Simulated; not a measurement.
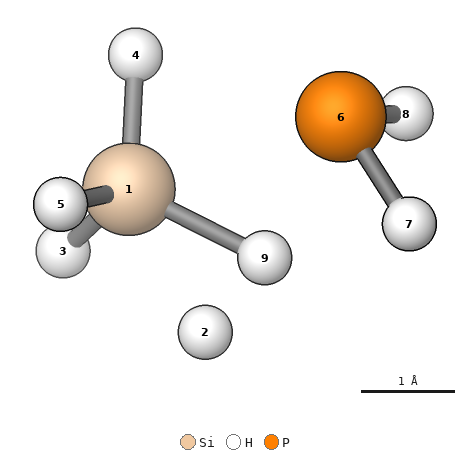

**Figure 1.** The starting structure (ball-and-stick view, seen at a tilt; atoms are numbered from 1 in the order of the input).

Run report: SiPH7, molecular dynamics (part 1 of 3)

- system: SiPH7
- method: RKS PBE-D4/cc-pVDZ

It belongs to a series of runs on one base structure; here: dynamics from the highest image of the converged band. Figures and captions count atoms from 1; the log counts them from 0 in places.

Input
```yaml
crystal:
  periodic: [false, false, false]
  atoms:
    - { symbol: Si, position_ang: [-0.126505, 0.104109, -0.030683] }
    - { symbol: H, position_ang: [0.010801, -1.058571, 1.287388] }
    - { symbol: H, position_ang: [1.290263, 0.484659, 0.387601] }
    - { symbol: H, position_ang: [-0.694195, 1.440834, -0.503574] }
    - { symbol: H, position_ang: [-0.146093, -0.941864, -1.103897] }
    - { symbol: P, position_ang: [-2.698045, -0.144545, 0.639281] }
    - { symbol: H, position_ang: [-2.858317, -1.27809, 1.533946] }
    - { symbol: H, position_ang: [-2.603223, 0.789257, 1.740371] }
    - { symbol: H, position_ang: [-0.999086, -0.707889, 1.182869] }
basis:
  gaussian: { orbitals: cc-pVDZ }
hamiltonian:
  xc: pbe
  dispersion: d4
md:
  timestep: 0.5
  n_steps: 200
  ensemble: nve
  temperature: 100.0
  initial_velocities: maxwell_boltzmann
  seed: 11917
```

Run on 1 thread of Arm Neoverse V1, 24 GiB of memory available, shared host.

Launch command:
```bash
dft run input.yaml --threads 1 --pin off --max-ram 2048MiB --backend cpu --events-out ev --progress --plain --runs-dir out
```

Log
```
Engine: dft, aarch64-unknown-linux-gnu
Functional definition: PBE
  parameter kappa = 0.804
  parameter beta = 0.06672455060314922
  exchange = pbe_x(kappa = kappa, mu = beta*pi^2/3)
  correlation = pbe_c(beta = beta)
906 factors; their error is unknown
mean field evaluation 1: about -17266.8346 eV, gradient 1.5e1 eV
mean field evaluation 2: about -17267.3608 eV, gradient 1.0e1 eV
mean field evaluation 4: about -17267.7537 eV, gradient 1.4e0 eV
mean field evaluation 8: about -17267.7409 eV, gradient 9.5e-2 eV
mean field evaluation 16: about -17267.7409 eV, gradient 2.5e-5 eV
mean field -17267.74088730 eV, -634.5777731130 hartree, gradient 2.5e-5 eV, S^2 0.000000; 0 other end points of the search recorded, 0 dependent functions left out
the calculation of the forces begins
reference -17267.74092288 eV, -634.5777744205 hartree; 18, 18 occupied and 53, 53 virtual orbitals, 906 factors
md step     0: t =     0.00 fs  T =   100.0 K  F+E_penalty+E_count = -17267.90306036 eV  E_kin = 0.090482 eV  conserved = -17267.81257836 eV  (24 SCF iters)
these checks for a lower state are left out or cut short: starts, cluster_reference, orbital_swaps, neighbouring_geometries, increment
906 factors; their error is unknown
mean field -17267.73917720 eV, -634.5777102681 hartree, gradient 2.2e-5 eV, S^2 0.000000; 0 other end points of the search recorded, 0 dependent functions left out
the calculation of the forces begins
reference -17267.73921281 eV, -634.5777115768 hartree; 18, 18 occupied and 53, 53 virtual orbitals, 906 factors
md step     1: t =     0.50 fs  T =    98.3 K  F+E_penalty+E_count = -17267.90154691 eV  E_kin = 0.088987 eV  conserved = -17267.81255964 eV  (27 SCF iters)
[... from here on the SCF iterations and repeated set-up lines of each step are left out, up to the last step ...]
md step     2: t =     1.00 fs  T =    93.7 K  F+E_penalty+E_count = -17267.89731534 eV  E_kin = 0.084794 eV  conserved = -17267.81252156 eV  (27 SCF iters)
md step     3: t =     1.50 fs  T =    86.7 K  F+E_penalty+E_count = -17267.89094329 eV  E_kin = 0.078473 eV  conserved = -17267.81247041 eV  (27 SCF iters)
md step     4: t =     2.00 fs  T =    78.3 K  F+E_penalty+E_count = -17267.88322160 eV  E_kin = 0.070808 eV  conserved = -17267.81241358 eV  (22 SCF iters)
md step     5: t =     2.50 fs  T =    69.3 K  F+E_penalty+E_count = -17267.87503803 eV  E_kin = 0.062680 eV  conserved = -17267.81235833 eV  (22 SCF iters)
md step     6: t =     3.00 fs  T =    60.7 K  F+E_penalty+E_count = -17267.86726226 eV  E_kin = 0.054952 eV  conserved = -17267.81231075 eV  (22 SCF iters)
md step     7: t =     3.50 fs  T =    53.5 K  F+E_penalty+E_count = -17267.86064665 eV  E_kin = 0.048371 eV  conserved = -17267.81227555 eV  (22 SCF iters)
md step     8: t =     4.00 fs  T =    48.1 K  F+E_penalty+E_count = -17267.85575039 eV  E_kin = 0.043495 eV  conserved = -17267.81225553 eV  (22 SCF iters)
md step     9: t =     4.50 fs  T =    44.9 K  F+E_penalty+E_count = -17267.85289351 eV  E_kin = 0.040642 eV  conserved = -17267.81225154 eV  (22 SCF iters)
md step    10: t =     5.00 fs  T =    44.1 K  F+E_penalty+E_count = -17267.85214198 eV  E_kin = 0.039879 eV  conserved = -17267.81226261 eV  (22 SCF iters)
md step    11: t =     5.50 fs  T =    45.4 K  F+E_penalty+E_count = -17267.85332285 eV  E_kin = 0.041037 eV  conserved = -17267.81228606 eV  (22 SCF iters)
md step    12: t =     6.00 fs  T =    48.4 K  F+E_penalty+E_count = -17267.85606647 eV  E_kin = 0.043748 eV  conserved = -17267.81231801 eV  (22 SCF iters)
md step    13: t =     6.50 fs  T =    52.5 K  F+E_penalty+E_count = -17267.85987020 eV  E_kin = 0.047517 eV  conserved = -17267.81235347 eV  (22 SCF iters)
md step    14: t =     7.00 fs  T =    57.2 K  F+E_penalty+E_count = -17267.86417827 eV  E_kin = 0.051791 eV  conserved = -17267.81238700 eV  (22 SCF iters)
md step    15: t =     7.50 fs  T =    62.0 K  F+E_penalty+E_count = -17267.86846979 eV  E_kin = 0.056057 eV  conserved = -17267.81241324 eV  (22 SCF iters)
md step    16: t =     8.00 fs  T =    66.2 K  F+E_penalty+E_count = -17267.87234577 eV  E_kin = 0.059919 eV  conserved = -17267.81242695 eV  (27 SCF iters)
md step    17: t =     8.50 fs  T =    69.8 K  F+E_penalty+E_count = -17267.87560769 eV  E_kin = 0.063183 eV  conserved = -17267.81242481 eV  (27 SCF iters)
md step    18: t =     9.00 fs  T =    72.8 K  F+E_penalty+E_count = -17267.87831313 eV  E_kin = 0.065908 eV  conserved = -17267.81240468 eV  (27 SCF iters)
md step    19: t =     9.50 fs  T =    75.6 K  F+E_penalty+E_count = -17267.88080429 eV  E_kin = 0.068437 eV  conserved = -17267.81236739 eV  (27 SCF iters)
md step    20: t =    10.00 fs  T =    78.9 K  F+E_penalty+E_count = -17267.88369754 eV  E_kin = 0.071382 eV  conserved = -17267.81231576 eV  (25 SCF iters)
md step    21: t =    10.50 fs  T =    83.5 K  F+E_penalty+E_count = -17267.88783693 eV  E_kin = 0.075582 eV  conserved = -17267.81225487 eV  (27 SCF iters)
md step    22: t =    11.00 fs  T =    90.7 K  F+E_penalty+E_count = -17267.89421489 eV  E_kin = 0.082024 eV  conserved = -17267.81219113 eV  (27 SCF iters)
md step    23: t =    11.50 fs  T =   101.4 K  F+E_penalty+E_count = -17267.90387360 eV  E_kin = 0.091742 eV  conserved = -17267.81213111 eV  (27 SCF iters)
md step    24: t =    12.00 fs  T =   116.8 K  F+E_penalty+E_count = -17267.91780446 eV  E_kin = 0.105724 eV  conserved = -17267.81208060 eV  (27 SCF iters)
md step    25: t =    12.50 fs  T =   137.9 K  F+E_penalty+E_count = -17267.93686306 eV  E_kin = 0.124819 eV  conserved = -17267.81204371 eV  (27 SCF iters)
md step    26: t =    13.00 fs  T =   165.4 K  F+E_penalty+E_count = -17267.96171134 eV  E_kin = 0.149688 eV  conserved = -17267.81202299 eV  (28 SCF iters)
md step    27: t =    13.50 fs  T =   199.8 K  F+E_penalty+E_count = -17267.99278614 eV  E_kin = 0.180765 eV  conserved = -17267.81202070 eV  (28 SCF iters)
md step    28: t =    14.00 fs  T =   241.2 K  F+E_penalty+E_count = -17268.03027683 eV  E_kin = 0.218236 eV  conserved = -17267.81204082 eV  (27 SCF iters)
md step    29: t =    14.50 fs  T =   289.5 K  F+E_penalty+E_count = -17268.07408058 eV  E_kin = 0.261989 eV  conserved = -17267.81209138 eV  (27 SCF iters)
md step    30: t =    15.00 fs  T =   344.3 K  F+E_penalty+E_count = -17268.12369803 eV  E_kin = 0.311511 eV  conserved = -17267.81218709 eV  (27 SCF iters)
md step    31: t =    15.50 fs  T =   404.2 K  F+E_penalty+E_count = -17268.17803916 eV  E_kin = 0.365691 eV  conserved = -17267.81234817 eV  (27 SCF iters, 3 dispersion substeps)
md step    32: t =    16.00 fs  T =   467.0 K  F+E_penalty+E_count = -17268.23514626 eV  E_kin = 0.422548 eV  conserved = -17267.81259809 eV  (26 SCF iters, 3 dispersion substeps)
md step    33: t =    16.50 fs  T =   529.3 K  F+E_penalty+E_count = -17268.29190167 eV  E_kin = 0.478952 eV  conserved = -17267.81294997 eV  (26 SCF iters, 3 dispersion substeps)
md step    34: t =    17.00 fs  T =   586.3 K  F+E_penalty+E_count = -17268.34388835 eV  E_kin = 0.530499 eV  conserved = -17267.81338924 eV  (26 SCF iters, 3 dispersion substeps)
md step    35: t =    17.50 fs  T =   632.0 K  F+E_penalty+E_count = -17268.38568907 eV  E_kin = 0.571842 eV  conserved = -17267.81384670 eV  (25 SCF iters, 3 dispersion substeps)
md step    36: t =    18.00 fs  T =   660.7 K  F+E_penalty+E_count = -17268.41198487 eV  E_kin = 0.597802 eV  conserved = -17267.81418238 eV  (25 SCF iters, 3 dispersion substeps)
md step    37: t =    18.50 fs  T =   669.1 K  F+E_penalty+E_count = -17268.41964932 eV  E_kin = 0.605445 eV  conserved = -17267.81420463 eV  (23 SCF iters, 3 dispersion substeps)
md step    38: t =    19.00 fs  T =   659.5 K  F+E_penalty+E_count = -17268.41050335 eV  E_kin = 0.596754 eV  conserved = -17267.81374902 eV  (24 SCF iters, 3 dispersion substeps)
md step    39: t =    19.50 fs  T =   641.7 K  F+E_penalty+E_count = -17268.39348743 eV  E_kin = 0.580665 eV  conserved = -17267.81282247 eV  (24 SCF iters, 3 dispersion substeps)
md step    40: t =    20.00 fs  T =   632.7 K  F+E_penalty+E_count = -17268.38419050 eV  E_kin = 0.572475 eV  conserved = -17267.81171510 eV  (24 SCF iters, 3 dispersion substeps)
md step    41: t =    20.50 fs  T =   651.3 K  F+E_penalty+E_count = -17268.40027376 eV  E_kin = 0.589345 eV  conserved = -17267.81092836 eV  (24 SCF iters, 3 dispersion substeps)
md step    42: t =    21.00 fs  T =   710.8 K  F+E_penalty+E_count = -17268.45400362 eV  E_kin = 0.643122 eV  conserved = -17267.81088138 eV  (24 SCF iters, 3 dispersion substeps)
md step    43: t =    21.50 fs  T =   811.8 K  F+E_penalty+E_count = -17268.54614904 eV  E_kin = 0.734540 eV  conserved = -17267.81160944 eV  (23 SCF iters, 3 dispersion substeps)
md step    44: t =    22.00 fs  T =   942.4 K  F+E_penalty+E_count = -17268.66548888 eV  E_kin = 0.852744 eV  conserved = -17267.81274526 eV  (25 SCF iters, 3 dispersion substeps)
md step    45: t =    22.50 fs  T =  1083.5 K  F+E_penalty+E_count = -17268.79418477 eV  E_kin = 0.980385 eV  conserved = -17267.81379996 eV  (24 SCF iters, 3 dispersion substeps)
md step    46: t =    23.00 fs  T =  1216.4 K  F+E_penalty+E_count = -17268.91509836 eV  E_kin = 1.100643 eV  conserved = -17267.81445556 eV  (24 SCF iters, 3 dispersion substeps)
md step    47: t =    23.50 fs  T =  1328.6 K  F+E_penalty+E_count = -17269.01679462 eV  E_kin = 1.202140 eV  conserved = -17267.81465454 eV  (24 SCF iters, 3 dispersion substeps)
md step    48: t =    24.00 fs  T =  1414.9 K  F+E_penalty+E_count = -17269.09476342 eV  E_kin = 1.280256 eV  conserved = -17267.81450787 eV  (24 SCF iters, 3 dispersion substeps)
md step    49: t =    24.50 fs  T =  1476.4 K  F+E_penalty+E_count = -17269.15000682 eV  E_kin = 1.335835 eV  conserved = -17267.81417156 eV  (25 SCF iters, 3 dispersion substeps)
md step    50: t =    25.00 fs  T =  1517.4 K  F+E_penalty+E_count = -17269.18678619 eV  E_kin = 1.373015 eV  conserved = -17267.81377097 eV  (25 SCF iters, 3 dispersion substeps)
md step    51: t =    25.50 fs  T =  1544.3 K  F+E_penalty+E_count = -17269.21069677 eV  E_kin = 1.397315 eV  conserved = -17267.81338177 eV  (25 SCF iters, 3 dispersion substeps)
md step    52: t =    26.00 fs  T =  1563.2 K  F+E_penalty+E_count = -17269.22743150 eV  E_kin = 1.414392 eV  conserved = -17267.81303995 eV  (25 SCF iters, 3 dispersion substeps)
md step    53: t =    26.50 fs  T =  1579.7 K  F+E_penalty+E_count = -17269.24213528 eV  E_kin = 1.429376 eV  conserved = -17267.81275963 eV  (25 SCF iters, 3 dispersion substeps)
md step    54: t =    27.00 fs  T =  1598.7 K  F+E_penalty+E_count = -17269.25911640 eV  E_kin = 1.446572 eV  conserved = -17267.81254479 eV  (23 SCF iters, 3 dispersion substeps)
md step    55: t =    27.50 fs  T =  1623.9 K  F+E_penalty+E_count = -17269.28172591 eV  E_kin = 1.469328 eV  conserved = -17267.81239762 eV  (24 SCF iters, 3 dispersion substeps)
md step    56: t =    28.00 fs  T =  1657.8 K  F+E_penalty+E_count = -17269.31228739 eV  E_kin = 1.499966 eV  conserved = -17267.81232100 eV  (24 SCF iters, 3 dispersion substeps)
md step    57: t =    28.50 fs  T =  1701.7 K  F+E_penalty+E_count = -17269.35202929 eV  E_kin = 1.539710 eV  conserved = -17267.81231888 eV  (24 SCF iters, 3 dispersion substeps)
md step    58: t =    29.00 fs  T =  1755.7 K  F+E_penalty+E_count = -17269.40100995 eV  E_kin = 1.588614 eV  conserved = -17267.81239621 eV  (21 SCF iters, 3 dispersion substeps)
md step    59: t =    29.50 fs  T =  1818.6 K  F+E_penalty+E_count = -17269.45804296 eV  E_kin = 1.645487 eV  conserved = -17267.81255601 eV  (22 SCF iters, 3 dispersion substeps)
md step    60: t =    30.00 fs  T =  1887.5 K  F+E_penalty+E_count = -17269.52065447 eV  E_kin = 1.707857 eV  conserved = -17267.81279762 eV  (22 SCF iters, 3 dispersion substeps)
md step    61: t =    30.50 fs  T =  1958.4 K  F+E_penalty+E_count = -17269.58511244 eV  E_kin = 1.772000 eV  conserved = -17267.81311195 eV  (22 SCF iters, 3 dispersion substeps)
md step    62: t =    31.00 fs  T =  2026.0 K  F+E_penalty+E_count = -17269.64659627 eV  E_kin = 1.833122 eV  conserved = -17267.81347470 eV  (21 SCF iters, 3 dispersion substeps)
md step    63: t =    31.50 fs  T =  2084.1 K  F+E_penalty+E_count = -17269.69960305 eV  E_kin = 1.885763 eV  conserved = -17267.81383995 eV  (21 SCF iters, 3 dispersion substeps)
md step    64: t =    32.00 fs  T =  2127.0 K  F+E_penalty+E_count = -17269.73869370 eV  E_kin = 1.924560 eV  conserved = -17267.81413377 eV  (21 SCF iters, 3 dispersion substeps)
md step    65: t =    32.50 fs  T =  2150.0 K  F+E_penalty+E_count = -17269.75964203 eV  E_kin = 1.945382 eV  conserved = -17267.81426033 eV  (21 SCF iters, 3 dispersion substeps)
md step    66: t =    33.00 fs  T =  2151.5 K  F+E_penalty+E_count = -17269.76086922 eV  E_kin = 1.946739 eV  conserved = -17267.81413046 eV  (21 SCF iters, 3 dispersion substeps)
md step    67: t =    33.50 fs  T =  2134.1 K  F+E_penalty+E_count = -17269.74473157 eV  E_kin = 1.931021 eV  conserved = -17267.81371007 eV  (21 SCF iters, 3 dispersion substeps)
md step    68: t =    34.00 fs  T =  2105.2 K  F+E_penalty+E_count = -17269.71793392 eV  E_kin = 1.904861 eV  conserved = -17267.81307260 eV  (21 SCF iters, 3 dispersion substeps)
md step    69: t =    34.50 fs  T =  2075.5 K  F+E_penalty+E_count = -17269.69034510 eV  E_kin = 1.877938 eV  conserved = -17267.81240719 eV  (21 SCF iters, 3 dispersion substeps)
md step    70: t =    35.00 fs  T =  2055.9 K  F+E_penalty+E_count = -17269.67214780 eV  E_kin = 1.860200 eV  conserved = -17267.81194786 eV  (22 SCF iters, 3 dispersion substeps)
md step    71: t =    35.50 fs  T =  2054.0 K  F+E_penalty+E_count = -17269.67039066 eV  E_kin = 1.858544 eV  conserved = -17267.81184619 eV  (22 SCF iters, 3 dispersion substeps)
md step    72: t =    36.00 fs  T =  2071.9 K  F+E_penalty+E_count = -17269.68674804 eV  E_kin = 1.874662 eV  conserved = -17267.81208596 eV  (22 SCF iters, 3 dispersion substeps)
md step    73: t =    36.50 fs  T =  2105.6 K  F+E_penalty+E_count = -17269.71770174 eV  E_kin = 1.905191 eV  conserved = -17267.81251086 eV  (22 SCF iters, 3 dispersion substeps)
md step    74: t =    37.00 fs  T =  2148.3 K  F+E_penalty+E_count = -17269.75677027 eV  E_kin = 1.943834 eV  conserved = -17267.81293635 eV  (21 SCF iters, 3 dispersion substeps)
md step    75: t =    37.50 fs  T =  2192.7 K  F+E_penalty+E_count = -17269.79722065 eV  E_kin = 1.983973 eV  conserved = -17267.81324767 eV  (21 SCF iters, 3 dispersion substeps)
md step    76: t =    38.00 fs  T =  2233.0 K  F+E_penalty+E_count = -17269.83385765 eV  E_kin = 2.020439 eV  conserved = -17267.81341881 eV  (21 SCF iters, 3 dispersion substeps)
md step    77: t =    38.50 fs  T =  2265.7 K  F+E_penalty+E_count = -17269.86354286 eV  E_kin = 2.050068 eV  conserved = -17267.81347514 eV  (22 SCF iters, 3 dispersion substeps)
md step    78: t =    39.00 fs  T =  2289.4 K  F+E_penalty+E_count = -17269.88492379 eV  E_kin = 2.071473 eV  conserved = -17267.81345088 eV  (21 SCF iters, 3 dispersion substeps)
md step    79: t =    39.50 fs  T =  2303.9 K  F+E_penalty+E_count = -17269.89798365 eV  E_kin = 2.084617 eV  conserved = -17267.81336698 eV  (21 SCF iters, 3 dispersion substeps)
md step    80: t =    40.00 fs  T =  2310.4 K  F+E_penalty+E_count = -17269.90373426 eV  E_kin = 2.090501 eV  conserved = -17267.81323328 eV  (22 SCF iters, 3 dispersion substeps)
md step    81: t =    40.50 fs  T =  2310.9 K  F+E_penalty+E_count = -17269.90404728 eV  E_kin = 2.090988 eV  conserved = -17267.81305933 eV  (21 SCF iters, 3 dispersion substeps)
md step    82: t =    41.00 fs  T =  2308.3 K  F+E_penalty+E_count = -17269.90148764 eV  E_kin = 2.088627 eV  conserved = -17267.81286088 eV  (23 SCF iters, 3 dispersion substeps)
md step    83: t =    41.50 fs  T =  2305.9 K  F+E_penalty+E_count = -17269.89905267 eV  E_kin = 2.086392 eV  conserved = -17267.81266021 eV  (22 SCF iters, 3 dispersion substeps)
md step    84: t =    42.00 fs  T =  2306.9 K  F+E_penalty+E_count = -17269.89980698 eV  E_kin = 2.087324 eV  conserved = -17267.81248343 eV  (22 SCF iters, 3 dispersion substeps)
md step    85: t =    42.50 fs  T =  2314.4 K  F+E_penalty+E_count = -17269.90646662 eV  E_kin = 2.094112 eV  conserved = -17267.81235492 eV  (22 SCF iters, 3 dispersion substeps)
md step    86: t =    43.00 fs  T =  2330.5 K  F+E_penalty+E_count = -17269.92100927 eV  E_kin = 2.108716 eV  conserved = -17267.81229367 eV  (22 SCF iters, 3 dispersion substeps)
md step    87: t =    43.50 fs  T =  2356.3 K  F+E_penalty+E_count = -17269.94436901 eV  E_kin = 2.132057 eV  conserved = -17267.81231154 eV  (21 SCF iters, 3 dispersion substeps)
md step    88: t =    44.00 fs  T =  2391.5 K  F+E_penalty+E_count = -17269.97624583 eV  E_kin = 2.163834 eV  conserved = -17267.81241224 eV  (22 SCF iters, 3 dispersion substeps)
md step    89: t =    44.50 fs  T =  2434.1 K  F+E_penalty+E_count = -17270.01504050 eV  E_kin = 2.202447 eV  conserved = -17267.81259360 eV  (22 SCF iters, 3 dispersion substeps)
```

Cost: the PBE-D4/cc-pVDZ dynamics run behind this (9 atoms in its input) took 5 min (wall time) on one thread of Arm Neoverse V1. The machine was shared with other jobs. The program was a development build.
